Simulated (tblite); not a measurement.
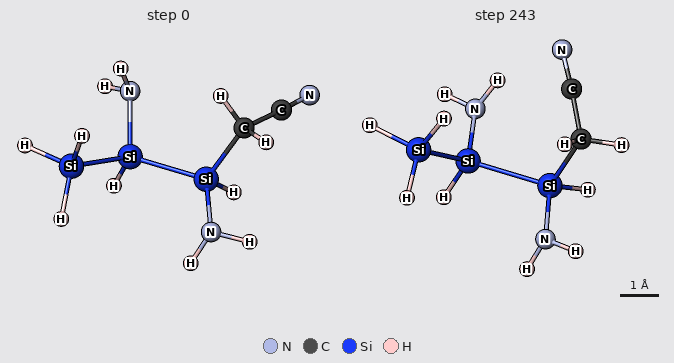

The structure of C₂H₁₁N₃Si₃ before (left) and after (right) a relaxation, at one scale.

A ball-and-stick model, seen at a tilt.

Theory: GFN2-xTB geometry optimisation, gas phase (tblite). 

**Summarise the run.**

Over 243 geometry steps the energy falls by 23.0 kcal/mol. The largest move after the best rigid fit is that of an N atom, 2.79 Å. By element the largest moves are N 2.79 Å, H 1.66 Å, C 1.54 Å, Si 0.54 Å. Near-neighbour distances that change, for instance: Si–Si 2.190 → 2.313 Å, Si–Si 2.228 → 2.333 Å, C–Si 1.861 → 1.937 Å, N–Si 1.796 → 1.730 Å. Bond angles that change, for instance: Si–Si–H 106.6° → 121.4°, Si–N–H 106.1° → 119.9°, Si–N–H 108.1° → 118.9°. Among other motions, groups turn about C–Si by about 65°, N–Si by about 35°, Si–Si by about 30°.

Time and hardware: the GFN2-xTB geometry optimisation behind this (19 atoms in its input) took 2.1 s (wall time) on one thread of Arm Neoverse V2, with a peak memory of 0.18 GiB. The host was shared with other jobs, which can slow a run.
